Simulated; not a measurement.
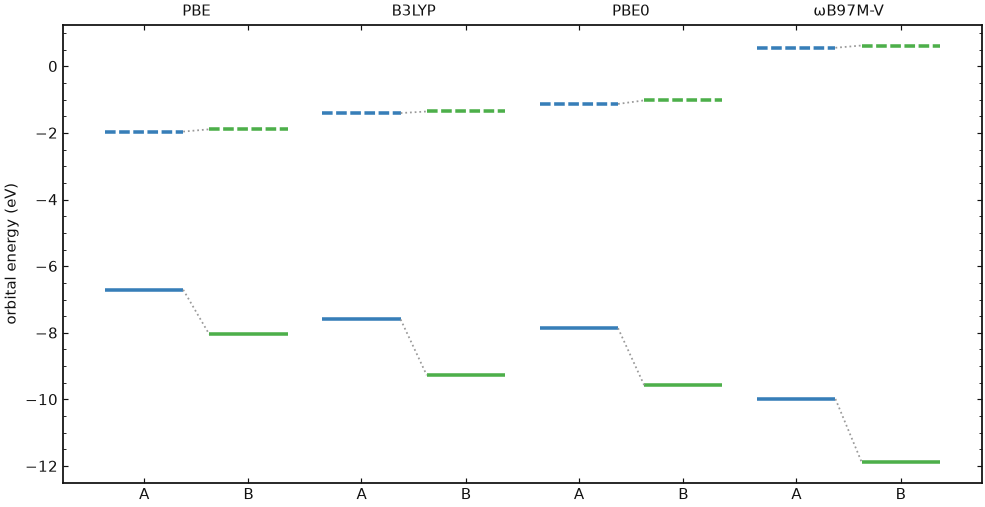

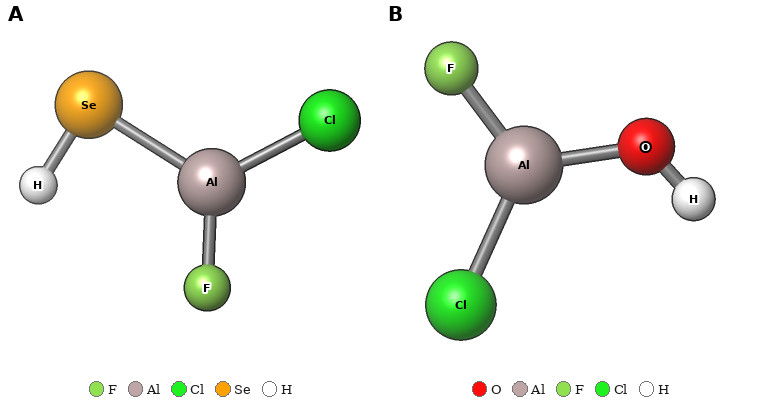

One change: A, AlHSeClF (SMILES [F][Al]([Cl])[SeH]), becomes B, AlHOClF (SMILES [OH][Al]([F])[Cl]). SeH on Al is replaced by OH. HOMO (solid) and LUMO (dashed) computed in def2-TZVPP at PBE0-D4/def2-TZVP geometries, both minima by their frequencies, gas phase. Empty levels above zero depend strongly on the basis.

> What does the change do to HOMO and LUMO?

PBE: the HOMO falls by 1.34 eV, the LUMO rises by 0.07 eV, and the separation goes from 4.75 to 6.16 eV. B3LYP: the HOMO falls by 1.67 eV, the LUMO rises by 0.05 eV, and the separation goes from 6.19 to 7.91 eV. PBE0: the HOMO falls by 1.71 eV, the LUMO rises by 0.11 eV, and the separation goes from 6.73 to 8.55 eV. ωB97M-V: the HOMO falls by 1.89 eV, the LUMO rises by 0.07 eV, and the separation goes from 10.54 to 12.50 eV.

> Do the functionals agree on the effect?

They agree on the direction for both levels; the HOMO shift lies between −1.89 and −1.34 eV and the LUMO shift between 0.05 and 0.11 eV, while the separations themselves differ by up to 6.3 eV between functionals.
